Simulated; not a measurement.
# NiSe2: one candidate structure, part 2 of 3

Aim: relax NiSe2 from this start, tetragonal zirconia type (P4_2/nmc, No. 137), and see where it ends.

DFT PBE, scalar-relativistic, plane waves, PAW.

**3. Relaxing cell and atoms**

Contents of input.yaml:

```yaml
crystal:
  lattice:
    - [4.284160731, 0.0, 0.0]
    - [0.0, 4.284160731, 0.0]
    - [0.0, 0.0, 6.1675426446]
  atoms:
    - { symbol: Ni, position: [0.0, 0.0, 0.0] }
    - { symbol: Ni, position: [0.5, 0.5, 0.5] }
    - { symbol: Se, position: [0.0, 0.5, 0.203] }
    - { symbol: Se, position: [0.0, 0.5, 0.703] }
    - { symbol: Se, position: [0.5, 0.0, 0.297] }
    - { symbol: Se, position: [0.5, 0.0, 0.797] }
basis:
  ecutwfc: 420
kpoints:
  mp_grid: { grid: [10, 10, 6] }
hamiltonian:
  xc: pbe
scf:
  occupations: { method: gaussian, width: 0.1 }
output:
  forces: true
  stress: true
  eigenvalues: true
relax:
  adjacent_minimum: "off"
  f_tol: 0.01
  max_steps: 80
  cell: { stress_tol: 0.05 }
```

The run is started by

```console
$ dft run input.yaml --threads 1 --pin off --max-ram 2560MiB --backend cpu --events-out ev --progress --plain --runs-dir out
```

Output:

```text
Warning: RAYON_NUM_THREADS=1 ignored (pool sized by the plan → 1); use --threads N
Engine: dft, x86_64-unknown-linux-gnu
Pseudopotentials: kind: paw
Pseudopotential: Ni, paw, valence charge 18, recommended cutoff 420 eV (normal), Ni.paw
Pseudopotential: Se, paw, valence charge 16, recommended cutoff 420 eV (normal), Se.paw
Functional definition: PBE
  parameter kappa = 0.804
  parameter beta = 0.06672455060314922
  exchange = pbe_x(kappa = kappa, mu = beta*pi^2/3)
  correlation = pbe_c(beta = beta)
Crystal: 6 atoms, lattice volume = 113.199 Å³
Basis set: ecut = 420 eV, 2197 PW (Γ), exchange–correlation on 60×60×90 points (8 copies of the dense FFT grid, shifted against one another)
Bands: 60, of which v1, the nominal top of the filled ones, is band 50 counted from 1 (49 counted from 0)
Symmetry: 16 space group operations
Space group: P42/nmc (ITA 137), of the structure as read, at distance tolerance 4.8e-5 Å
k-points: 84 of 600
Non-local potential: Ni, projectors of the file, l = 0: 3, l = 1: 2, l = 2: 3, l = 3: 1
Non-local potential: Se, projectors of the file, l = 0: 2, l = 1: 2, l = 2: 3, l = 3: 1
PAW form: soft (Blöchl's): semilocal exchange-correlation on the pseudo side does not see the compensation charge
PAW one-centre angular grid: Ni, 590 points (default); XC on 64 Gauss nodes
PAW one-centre angular grid: Se, 590 points (default); XC on 64 Gauss nodes
Initial density: superposition of atomic densities (neutral atoms: chi_scale 0, normalization atom), corrected by the library's trained network
Initial wavefunctions: pseudopotential atomic-orbital guess
Functional: x = pbe(κ = 0.804, μ = 0.2195149727645171), c = pbe(β = 0.06672455060314922)
SCF iter   1: F=—  HF=-33555.146919 eV  |F-HF|=—  |Δ(HF+E_count)|=         —  Δρ=4.16e-3  dr2=8.60e-3  ethr=1.77e-3  ⟨swp⟩=5.9  Hψ=17511  notcnv=0  defer=64
preconditioner: auto → LDOS  [metal: Δε(μ)=0.007 eV  Ē_g=8.656 eV  σ=0.100 eV  W_gap=0.04  n_scr=36 (ndim 8)  ℏωp=23.2 eV  f_vac=0.055  D(μ)=7.02/eV (n_scr^D=66)  β→1.0]
SCF iter   2: F=—  HF=-33555.147575 eV  |F-HF|=—  |Δ(HF+E_count)|=   6.55e-4  Δρ=2.03e-3  dr2=1.31e-3  ethr=8.60e-6  ⟨swp⟩=2.0  Hψ=10074  notcnv=0  defer=94
SCF iter   3: F=—  HF=-33555.147324 eV  |F-HF|=—  |Δ(HF+E_count)|=   2.50e-4  Δρ=2.13e-3  dr2=3.74e-3  ethr=1.31e-6  ⟨swp⟩=2.0  Hψ=8984  notcnv=0  defer=94
SCF iter   4: F=—  HF=-33555.147354 eV  |F-HF|=—  |Δ(HF+E_count)|=   2.97e-5  Δρ=2.03e-3  dr2=3.17e-3  ethr=1.31e-6  ⟨swp⟩=1.0  Hψ=4761  notcnv=0  defer=94
SCF iter   5: F=—  HF=-33555.147123 eV  |F-HF|=—  |Δ(HF+E_count)|=   2.31e-4  Δρ=8.72e-4  dr2=6.08e-4  ethr=1.31e-6  ⟨swp⟩=1.7  Hψ=4885  notcnv=0  defer=94
SCF iter   6: F=—  HF=-33555.147075 eV  |F-HF|=—  |Δ(HF+E_count)|=   4.77e-5  Δρ=1.31e-4  dr2=1.25e-5  ethr=6.08e-7  ⟨swp⟩=1.4  Hψ=4819  notcnv=0  defer=94
SCF iter   7: F=—  HF=-33555.146999 eV  |F-HF|=—  |Δ(HF+E_count)|=   7.62e-5  Δρ=3.16e-5  dr2=7.81e-7  ethr=1.25e-8  ⟨swp⟩=1.7  Hψ=5015  notcnv=0  defer=94
SCF iter   8: F=-33555.146999 eV  HF=-33555.146999 eV  |F-HF|=2.42e-8  |Δ(HF+E_count)|=   2.74e-7  Δρ=6.06e-6  dr2=3.04e-8  ethr=1.00e-10  ⟨swp⟩=8.3  Hψ=22530  notcnv=0
SCF 1 converged in 8 iterations: F = -33555.146999 eV  dr2 = 3.04e-8
relax step   1: F+E_penalty+E_count = -33555.14699934 eV  Δ(F+E_penalty+E_count) = +0.000e0 eV  max|allowed force component| = 3.684e-1 eV/Å  Δτ_max = 0.0000 Å  P = -1.778 GPa  Ω = 113.199 Å³  (8 SCF iters, dr2 threshold 1.00e-7 eV, accepted)
Crystal: 6 atoms, lattice volume = 107.085 Å³
Basis set: ecut = 420 eV, 2075 PW (Γ), exchange–correlation on 60×60×90 points (8 copies of the dense FFT grid, shifted against one another)
Initial density: handed on by an earlier stage of this run
Initial wavefunctions: those handed on with the density
iter 1 solved again at ethr=1.25e-3 eV; its pass at ethr=3.10e-3 eV (dr2=1.25e0 eV) is discarded
SCF iter   1: F=—  HF=-33555.390854 eV  |F-HF|=—  |Δ(HF+E_count)|=         —  Δρ=3.47e-2  dr2=1.23e0  ethr=1.25e-3  ⟨swp⟩=1.4  Hψ=21922  notcnv=0
preconditioner: auto → LDOS  [metal: Δε(μ)=0.005 eV  Ē_g=8.970 eV  σ=0.100 eV  W_gap=0.03  n_scr=36 (ndim 8)  ℏωp=23.8 eV  f_vac=0.051  D(μ)=6.54/eV (n_scr^D=66)  β→1.0]
SCF iter   2: F=—  HF=-33555.279942 eV  |F-HF|=—  |Δ(HF+E_count)|=   1.11e-1  Δρ=1.19e-2  dr2=1.50e-1  ethr=1.23e-3  ⟨swp⟩=2.1  Hψ=5826  notcnv=0
SCF iter   3: F=—  HF=-33555.284642 eV  |F-HF|=—  |Δ(HF+E_count)|=   4.70e-3  Δρ=6.94e-3  dr2=4.11e-2  ethr=1.50e-4  ⟨swp⟩=2.3  Hψ=7641  notcnv=0  defer=137
SCF iter   4: F=—  HF=-33555.278901 eV  |F-HF|=—  |Δ(HF+E_count)|=   5.74e-3  Δρ=1.53e-3  dr2=1.43e-3  ethr=4.11e-5  ⟨swp⟩=2.1  Hψ=7165  notcnv=0  defer=137
SCF iter   5: F=—  HF=-33555.279011 eV  |F-HF|=—  |Δ(HF+E_count)|=   1.10e-4  Δρ=1.17e-3  dr2=9.93e-4  ethr=1.43e-6  ⟨swp⟩=2.0  Hψ=9147  notcnv=0  defer=137
SCF iter   6: F=—  HF=-33555.278952 eV  |F-HF|=—  |Δ(HF+E_count)|=   5.85e-5  Δρ=6.78e-4  dr2=3.48e-4  ethr=9.93e-7  ⟨swp⟩=1.0  Hψ=4769  notcnv=0  defer=137
SCF iter   7: F=—  HF=-33555.278879 eV  |F-HF|=—  |Δ(HF+E_count)|=   7.37e-5  Δρ=1.79e-4  dr2=2.49e-5  ethr=3.48e-7  ⟨swp⟩=1.3  Hψ=4806  notcnv=0  defer=137
SCF iter   8: F=-33555.278877 eV  HF=-33555.278878 eV  |F-HF|=2.99e-8  |Δ(HF+E_count)|=   1.27e-6  Δρ=5.63e-6  dr2=4.04e-8  ethr=6.00e-10  ⟨swp⟩=8.5  Hψ=26562  notcnv=0
SCF 2 converged in 8 iterations: F = -33555.278877 eV  dr2 = 4.04e-8
relax step   2: F+E_penalty+E_count = -33555.27887748 eV  Δ(F+E_penalty+E_count) = -1.319e-1 eV  max|allowed force component| = 2.803e-1 eV/Å  Δτ_max = 0.0992 Å  P = +2.901 GPa  Ω = 107.085 Å³  energy of the carried Pulay correction = +8.548e-4 eV  (8 SCF iters, dr2 threshold 6.00e-7 eV, accepted)
Crystal: 6 atoms, lattice volume = 108.216 Å³
Basis set: ecut = 420 eV, 2115 PW (Γ), exchange–correlation on 60×60×90 points (8 copies of the dense FFT grid, shifted against one another)
iter 1 solved again at ethr=1.68e-5 eV; its pass at ethr=3.10e-3 eV (dr2=1.68e-2 eV) is discarded
SCF iter   1: F=—  HF=-33555.364453 eV  |F-HF|=—  |Δ(HF+E_count)|=         —  Δρ=5.17e-3  dr2=1.66e-2  ethr=1.68e-5  ⟨swp⟩=2.0  Hψ=26184  notcnv=0
preconditioner: auto → LDOS  [metal: Δε(μ)=0.002 eV  Ē_g=8.821 eV  σ=0.100 eV  W_gap=0.01  n_scr=36 (ndim 8)  ℏωp=23.7 eV  f_vac=0.059  D(μ)=7.54/eV (n_scr^D=90)  β→1.0]
SCF iter   2: F=—  HF=-33555.361951 eV  |F-HF|=—  |Δ(HF+E_count)|=   2.50e-3  Δρ=2.53e-3  dr2=5.84e-3  ethr=1.66e-5  ⟨swp⟩=2.0  Hψ=9390  notcnv=0
SCF iter   3: F=—  HF=-33555.359611 eV  |F-HF|=—  |Δ(HF+E_count)|=   2.34e-3  Δρ=7.57e-4  dr2=4.94e-4  ethr=5.84e-6  ⟨swp⟩=3.0  Hψ=9834  notcnv=0
SCF iter   4: F=—  HF=-33555.359525 eV  |F-HF|=—  |Δ(HF+E_count)|=   8.62e-5  Δρ=3.76e-4  dr2=1.57e-4  ethr=4.94e-7  ⟨swp⟩=1.0  Hψ=5040  notcnv=0
SCF iter   5: F=—  HF=-33555.359529 eV  |F-HF|=—  |Δ(HF+E_count)|=   4.56e-6  Δρ=4.05e-4  dr2=1.17e-4  ethr=1.57e-7  ⟨swp⟩=2.5  Hψ=7803  notcnv=0
SCF iter   6: F=-33555.359517 eV  HF=-33555.359516 eV  |F-HF|=5.98e-7  |Δ(HF+E_count)|=   1.30e-5  Δρ=3.27e-5  dr2=2.75e-7  ethr=6.00e-10  ⟨swp⟩=6.6  Hψ=27421  notcnv=0
SCF 3 converged in 6 iterations: F = -33555.359517 eV  dr2 = 2.75e-7
relax step   3: F+E_penalty+E_count = -33555.35951697 eV  Δ(F+E_penalty+E_count) = -8.064e-2 eV  max|allowed force component| = 1.507e-1 eV/Å  Δτ_max = 0.0787 Å  P = +1.596 GPa  Ω = 108.216 Å³  energy of the carried Pulay correction = +6.931e-4 eV  (6 SCF iters, dr2 threshold 6.00e-7 eV, accepted)
[... 12 lines left out ...]
relax step   4: F+E_penalty+E_count = -33555.40184671 eV  Δ(F+E_penalty+E_count) = -4.233e-2 eV  max|allowed force component| = 1.052e-2 eV/Å  Δτ_max = 0.1039 Å  P = -0.030 GPa  Ω = 109.897 Å³  energy of the carried Pulay correction = +4.558e-4 eV  (7 SCF iters, dr2 threshold 6.00e-7 eV, accepted)
[... 10 lines left out ...]
relax step   5: F+E_penalty+E_count = -33555.40390772 eV  Δ(F+E_penalty+E_count) = -2.061e-3 eV  max|allowed force component| = 5.748e-3 eV/Å  Δτ_max = 0.0040 Å  P = -0.035 GPa  Ω = 109.882 Å³  energy of the carried Pulay correction = +4.579e-4 eV  (5 SCF iters, dr2 threshold 2.31e-7 eV, accepted)
[... 12 lines left out ...]
relax step   6: F+E_penalty+E_count = -33555.40449089 eV  Δ(F+E_penalty+E_count) = -5.832e-4 eV  max|allowed force component| = 8.641e-4 eV/Å  Δτ_max = 0.0036 Å  P = -0.011 GPa  Ω = 109.842 Å³  energy of the carried Pulay correction = +4.635e-4 eV  (7 SCF iters, dr2 threshold 3.74e-8 eV, accepted)
Initial wavefunctions: pseudopotential atomic-orbital guess (no wavefunctions were taken with the density)
iter 1 solved again at ethr=9.19e-8 eV; its pass at ethr=3.10e-3 eV (dr2=9.19e-5 eV) is discarded
SCF iter   1: F=—  HF=-33555.403973 eV  |F-HF|=—  |Δ(HF+E_count)|=         —  Δρ=3.07e-5  dr2=2.42e-7  ethr=9.19e-8  ⟨swp⟩=3.1  Hψ=30988  notcnv=0
preconditioner: auto → LDOS  [metal: Δε(μ)=0.006 eV  Ē_g=8.739 eV  σ=0.100 eV  W_gap=0.03  n_scr=36 (ndim 8)  ℏωp=23.5 eV  f_vac=0.062  D(μ)=7.77/eV (n_scr^D=90)  β→1.0]
SCF iter   2: F=—  HF=-33555.403926 eV  |F-HF|=—  |Δ(HF+E_count)|=   4.65e-5  Δρ=3.49e-4  dr2=1.02e-4  ethr=2.42e-10  ⟨swp⟩=3.0  Hψ=11130  notcnv=0
SCF iter   3: F=—  HF=-33555.403920 eV  |F-HF|=—  |Δ(HF+E_count)|=   5.78e-6  Δρ=1.90e-4  dr2=3.53e-5  ethr=2.42e-10  ⟨swp⟩=2.9  Hψ=9555  notcnv=0
SCF iter   4: F=—  HF=-33555.403919 eV  |F-HF|=—  |Δ(HF+E_count)|=   9.80e-7  Δρ=1.49e-4  dr2=1.61e-5  ethr=2.42e-10  ⟨swp⟩=2.0  Hψ=9312  notcnv=0
SCF iter   5: F=—  HF=-33555.403918 eV  |F-HF|=—  |Δ(HF+E_count)|=   1.59e-6  Δρ=7.16e-6  dr2=3.94e-8  ethr=2.42e-10  ⟨swp⟩=2.3  Hψ=9375  notcnv=0
SCF iter   6: F=—  HF=-33555.403918 eV  |F-HF|=—  |Δ(HF+E_count)|=   1.70e-8  Δρ=1.94e-6  dr2=2.87e-9  ethr=3.94e-11  ⟨swp⟩=3.0  Hψ=8856  notcnv=0
SCF iter   7: F=-33555.403918 eV  HF=-33555.403918 eV  |F-HF|=5.09e-11  |Δ(HF+E_count)|=  1.67e-10  Δρ=1.89e-7  dr2=1.83e-11  ethr=1.00e-12  ⟨swp⟩=3.7  Hψ=22696  notcnv=0
SCF 7 converged in 7 iterations: F = -33555.403918 eV  dr2 = 1.83e-11
relax step   7: F+E_penalty+E_count = -33555.40391779 eV  Δ(F+E_penalty+E_count) = +5.731e-4 eV  max|allowed force component| = 8.631e-4 eV/Å  Δτ_max = 0.0000 Å  P = -0.003 GPa  Ω = 109.842 Å³  stress off target by 3.67e-3 GPa  SCF on the basis re-selected at this cell (its energy is not comparable with the rows above)  (7 SCF iters)
basis re-selected at this cell: Δ(F+E_penalty+E_count) = +5.731e-4 eV, ΔP = +0.008 GPa vs the last step (what re-selecting the basis moved, of the pressure what is left beyond the Pulay correction that the steps carried, after the strain that the cell walked since its last selection, with what the two solves' SCF thresholds leave and, on support functions, any second-order correction that the steps lacked; it is no measure of the basis error at this ecutwfc). This SCF's stress stands 3.67e-3 GPa from its target on what of the cell is left free (relax.cell.stress_tol is 5.00e-2 GPa) and its largest allowed force component is 8.63e-4 eV/Å (relax.f_tol is 1.00e-2 eV/Å): within both
SCF converged after 7 iterations
Free energy (F): -33555.403918 eV
Harris-Foulkes:  -33555.403918 eV  (|F-HF|=5.09e-11)
Internal energy: -33555.365048 eV  (E = F + TS)
E sigma→0 (E₀):  -33555.384483 eV
Entropy (-TS):   -0.038870 eV (-6.478 meV/atom)
Fermi energy:    12.172663 eV
--- Per-component energies (eV) ---
  E_band       = -2133.737563
  E_kinetic    = 1034.116857
  E_local      = -17358.868730  (includes V_loc(G=0)·N_el)
  E_nonlocal   = -1090.322659
  E_hartree    = 8046.253318
  E_xc         = -582.930241
  E_vxc        = -606.783617  (∫ρ·V_xc dr)
  E_paw        = -10920.317589  (= ΣΔE_a)
  E_vpaw       = -204.385065  (= ΣTr[D̂ρ^β])
  E_aug_tail   = -0.001128  (compensation charges beyond the density's cutoff)
  E_ewald      = -12683.294875
  E_smearing   = -0.038870  (= −TS)
  E_closure    = -0.000000  (closes the sum)
  Σ components = -33555.403918   (vs F -33555.403918, Δ=0.00e0)
--- Forces (eV/Å), atoms counted from 1 ---
  atom   1  Ni     0.00000000     0.00000000    -0.00000000
  atom   2  Ni     0.00000000     0.00000000     0.00000000
  atom   3  Se     0.00000000     0.00000000     0.00086309
  atom   4  Se     0.00000000     0.00000000     0.00086309
  atom   5  Se     0.00000000     0.00000000    -0.00086309
  atom   6  Se     0.00000000     0.00000000    -0.00086309
  max |Σ_I F_I| component: 1.39e-17 eV/Å
--- Stress (GPa, compression-positive) ---
       -0.003674       0.000000       0.000000
        0.000000      -0.003674       0.000000
        0.000000       0.000000      -0.002769
  P = ⅓ Tr σ = -0.0034 GPa (-0.034 kbar)
--- Band table (eV; the first three rows and the last of 84) ---
  k-point 0: bands = ["-91.1885", "-91.1885", "-51.6086", "-51.6086", "-51.6085", "-51.6085", "-51.6008", "-51.6006", "-36.6153", "-36.6150", "-36.6103", "-36.6102", "-36.6099", "-36.6063", "-36.6063", "-36.6042", "-36.6040", "-36.6040", "-36.6035", "-36.6035", "-36.6034", "-36.6034", "-36.6008", "-36.6008", "-36.5992", "-36.5973", "-36.5971", "-36.5928", "-3.8364", "-2.1866", "-0.7139", "0.8563", "4.5084", "6.5108", "6.5108", "7.0099", "7.0099", "7.0547", "9.6060", "9.6060", "10.0802", "10.1119", "10.1150", "10.3111", "10.6949", "11.5917", "11.7020", "11.7020", "11.9446", "11.9446", "11.9726", "13.9236", "13.9236", "13.9490", "14.0268", "15.6748", "15.7025", "15.7025", "15.9319", "19.3142"]
  k-point 1: bands = ["-91.1885", "-91.1885", "-51.6086", "-51.6086", "-51.6085", "-51.6085", "-51.6008", "-51.6006", "-36.6153", "-36.6150", "-36.6103", "-36.6100", "-36.6095", "-36.6061", "-36.6061", "-36.6042", "-36.6040", "-36.6037", "-36.6037", "-36.6032", "-36.6032", "-36.6032", "-36.6010", "-36.6010", "-36.5999", "-36.5973", "-36.5971", "-36.5935", "-3.7548", "-2.3449", "-0.6362", "0.7059", "4.8649", "6.5439", "6.5439", "6.9761", "6.9761", "7.3605", "9.6768", "9.6768", "9.8632", "10.1159", "10.1280", "10.2979", "10.5563", "11.0269", "11.2921", "11.2921", "12.0016", "12.2396", "12.2396", "13.5676", "13.7891", "13.7891", "14.0754", "15.4055", "16.1310", "16.1310", "16.4666", "19.1920"]
  k-point 2: bands = ["-91.1885", "-91.1885", "-51.6086", "-51.6086", "-51.6085", "-51.6085", "-51.6007", "-51.6006", "-36.6152", "-36.6151", "-36.6102", "-36.6100", "-36.6075", "-36.6056", "-36.6056", "-36.6042", "-36.6042", "-36.6041", "-36.6040", "-36.6028", "-36.6028", "-36.6019", "-36.6014", "-36.6014", "-36.6012", "-36.5972", "-36.5972", "-36.5956", "-3.5181", "-2.7237", "-0.4106", "0.3457", "5.8287", "6.6347", "6.6347", "6.8841", "6.8841", "8.1576", "8.7230", "9.8908", "9.8908", "10.0636", "10.1636", "10.2125", "10.2616", "10.5344", "10.7374", "10.7374", "12.1045", "12.6061", "12.6061", "12.8488", "13.4468", "13.4468", "14.2318", "14.9394", "17.2021", "17.2390", "17.2390", "18.5086"]
  k-point 83: bands = ["-91.1885", "-91.1885", "-51.6086", "-51.6086", "-51.6086", "-51.6086", "-51.6007", "-51.6007", "-36.6094", "-36.6094", "-36.6094", "-36.6094", "-36.6070", "-36.6070", "-36.6070", "-36.6070", "-36.6053", "-36.6053", "-36.6051", "-36.6051", "-36.6020", "-36.6020", "-36.6018", "-36.6018", "-36.5983", "-36.5983", "-36.5983", "-36.5983", "-1.5510", "-1.5510", "-1.5510", "-1.5510", "5.0136", "5.0136", "5.5733", "5.5733", "8.5001", "8.5001", "8.5001", "8.5001", "9.6408", "9.6408", "10.2755", "10.2755", "10.4753", "10.4753", "11.2177", "11.2177", "11.2177", "11.2177", "13.5527", "13.5527", "14.3660", "14.3660", "15.9652", "15.9652", "17.1018", "17.1018", "20.9166", "20.9166"]
--- Relaxed structure (6 steps of the walk, 6 accepted, 1 SCFs on fresh bases) ---
  F+E_penalty+E_count = -33555.40391779 eV   max|allowed force component| = 8.631e-4 eV/Å   (the final SCF, on the basis selected at the relaxed cell)
  cell:  # Å, volume = 109.8424 Å³
    - [4.259192841230306, 4.264142333655795e-35, 0.0]
    - [4.264142333655795e-35, 4.259192841230306, 0.0]
    - [0.0, 0.0, 6.055017505784118]
  atoms:
    - { symbol: Ni, position: [-3.699393999390689e-35, 5.151054935860453e-36, -3.750220740931336e-19] }
    - { symbol: Ni, position: [0.5, 0.5, 0.49999999999999994] }
    - { symbol: Se, position: [4.4486383536976645e-35, 0.5, 0.24990325876411593] }
    - { symbol: Se, position: [-6.08761037874417e-36, 0.5, 0.7499032587641158] }
    - { symbol: Se, position: [0.5, -4.6827772144185896e-37, 0.250096741235884] }
    - { symbol: Se, position: [0.5, -4.6827772144185896e-37, 0.7500967412358843] }
```

It took 6 min on 1 thread of AMD EPYC 7R43 (Zen 3), shared host; peak memory 0.72 GiB.

The steps of the relaxation:

```
step  E - E(step 1) (eV/cell)  largest force component (eV/Å)  pressure (GPa)  volume (Å³)
   1                   0.0000                          0.3684           -1.78       113.20
   2                  -0.1319                          0.2803            2.90       107.09
   3                  -0.2125                          0.1507            1.60       108.22
   4                  -0.2548                          0.0105           -0.03       109.90
   5                  -0.2569                          0.0057           -0.03       109.88
   6                  -0.2575                          0.0009           -0.01       109.84
   7                  -0.2569                          0.0009            0.00       109.84
```

Step 1 is the start. Step 7 repeats the geometry before it on a plane-wave basis chosen anew for that cell, so its energy need not be comparable with the rows above.

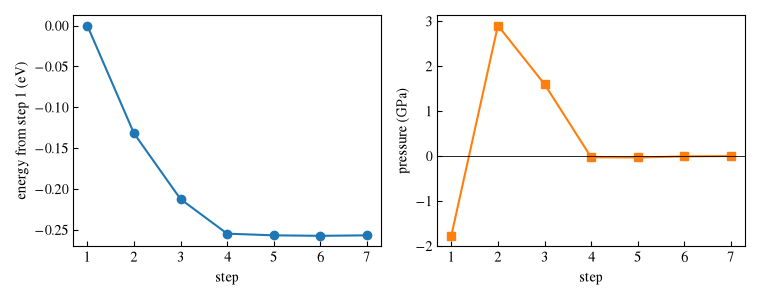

Energy and pressure along the relaxation.

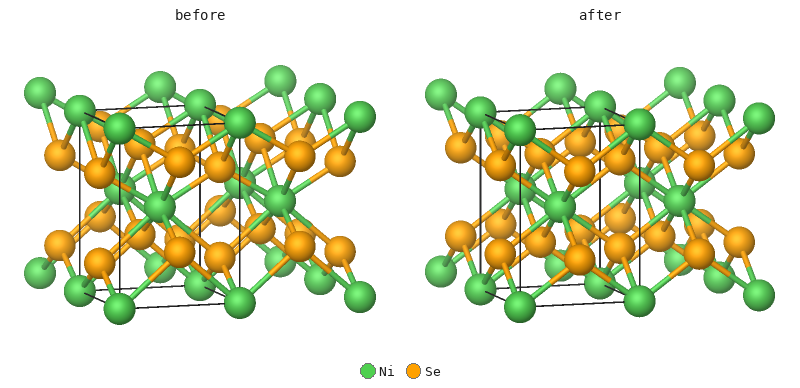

Before and after, at one scale.

|  | before | after | change |
| --- | --- | --- | --- |
| a (Å) | 4.284 | 4.259 | -0.6 % |
| b (Å) | 4.284 | 4.259 | -0.6 % |
| c (Å) | 6.168 | 6.055 | -1.8 % |
| volume (Å³/atom) | 18.87 | 18.31 | -3.0 % |
| shortest distance (Å) | 2.481 | 2.612 | +5.3 % |
| space group (0.01 Å) | P4_2/nmc | I4/mmm | changed |

The run keeps the 16 symmetry operations of the start, so it could not have lowered the symmetry.

(Part 2 of 3 ends here.)
